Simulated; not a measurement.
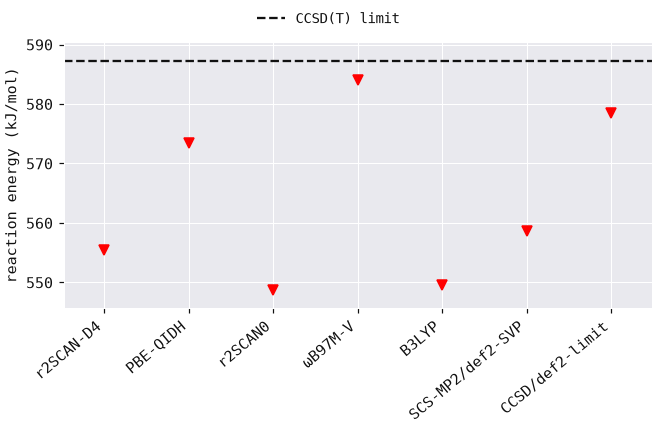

Electronic reaction energy of SiNH₅O₂ (N[SiH](O)O) → HO ([OH]) [doublet] + SiNH₄O (N[SiH]O) [doublet] (SMILES in brackets) at several levels (functionals in def2-TZVPP unless a basis is named), isolated molecules at PBE0-D4 triple-zeta geometries, minima by their frequencies, no zero-point or thermal terms. The line is frozen-core CCSD(T) at the basis limit (MP2 extrapolated from triple and quadruple zeta, plus CCSD(T) less MP2 in a smaller set). PBE-QIDH holds a correlation term that converges slowly with the basis, so part of the distance to the limit is basis error. No dispersion term is added to PBE-QIDH, r2SCAN0 and B3LYP. The distance of SCS-MP2/def2-SVP to the limit includes basis error. The limit lies 14.8 kJ/mol from CCSD(T)/def2-TZVPP, so the line itself is uncertain by a part of that.

**Which level comes closest to the line (CCSD(T) limit), and which misses most?**

Closest ωB97M-V (584.0 kJ/mol), against 587.3 kJ/mol; farthest r2SCAN0 (548.7 kJ/mol).

**Give the values.**

| level | kJ/mol | less CCSD(T) limit |
| --- | --- | --- |
| r2SCAN-D4 | 555.5 | −31.8 |
| PBE-QIDH | 573.5 | −13.8 |
| r2SCAN0 | 548.7 | −38.6 |
| ωB97M-V | 584.0 | −3.3 |
| B3LYP | 549.5 | −37.8 |
| SCS-MP2/def2-SVP | 558.7 | −28.6 |
| CCSD/def2-limit | 578.6 | −8.7 |
| CCSD(T) limit | 587.3 | 0.0 |
